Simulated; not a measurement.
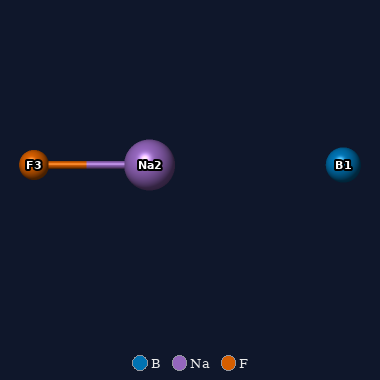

The system is B + NaF, spin multiplicity 2; the picture shows the reference structure. Coordinates scanned: (1) distance B1–Na2; (2) distance Na2–F3. Nothing is relaxed (the angle B1–Na2–F3 is fixed at 180 degrees). The grid has 11 × 11 points. At 11 points there is no value. Points are written as (first, second). Energies: eV, counted from B far from the relaxed NaF (each part in its own basis). Computed with UKS CAM-B3LYP-D4/def2-SVPD.

Its coordinates:

```xyz
3

B    -3.2350    0.0000    0.0000
Na    0.0000    0.0000    0.0000
F     1.9280    0.0000    0.0000
```

Range: distance B1–Na2 from 2.000 to 4.400 Å; distance Na2–F3 from 1.808 to 4.208 Å.

Q: Predict the map.

A: The lowest grid point is at (3.235 Å, 1.928 Å), −0.29 eV from B far from the relaxed NaF (each part in its own basis). Some other grid points that lie below all their computed neighbours, which need not make them true minima: (2.729 Å, 1.928 Å) (0.007 eV higher); (3.796 Å, 1.928 Å) (0.09 eV higher). The highest grid point, (2.000 Å, 4.208 Å), lies 4.02 eV above the lowest.

```
distance Na2–F3 ↓, distance B1–Na2 →  2.000  2.120  2.296  2.502  2.729  2.975  3.235  3.510  3.796  4.093  4.400
                               4.208   3.74   3.31   2.95   2.76   2.68   2.64   2.68   2.74   2.81   2.88   2.93
                               3.901   3.55      –   2.73   2.51   2.41      –   2.40      –   2.53   2.59   2.65
                               3.604   3.30   2.85   2.43   2.20   2.10   2.06   2.09   2.15   2.21   2.27   2.33
                               3.318   2.98   2.51   2.09   1.85   1.76   1.71   1.73      –   1.86   1.92   1.97
                               3.043   2.60   2.13   1.71   1.47   1.37   1.33   1.34   1.40   1.46   1.52   1.57
                               2.783   2.19      –   1.30   1.06   0.96   0.94   0.94      –   1.05   1.10   1.15
                               2.537   1.77   1.30   0.88   0.64   0.53   0.52   0.54   0.58   0.63   0.68   0.73
                               2.310   1.37      –   0.48   0.24   0.13   0.11   0.14      –   0.23   0.28   0.32
                               2.104   1.04   0.60   0.18  −0.07  −0.17  −0.20  −0.18  −0.13  −0.08  −0.04   0.00
                               1.928   0.92      –   0.08  −0.17  −0.28      –  −0.29      –  −0.20  −0.16  −0.12
                               1.808   1.02   0.62   0.20  −0.05  −0.16  −0.19  −0.17  −0.13  −0.09  −0.05  −0.01
```

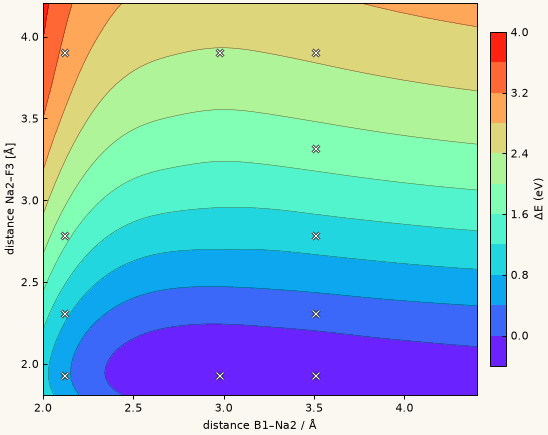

Drawn: filled contours, crosses at grid points without a value. Between grid points the surface is interpolated.

Each point was launched as `dft run input.yaml --threads 1 --pin off --max-ram 2560MiB --backend cpu --events-out ev --progress --plain --runs-dir out`. Time for the 110 points that were run: 14 min on 1 thread of Arm Neoverse V2, with other jobs on the host.
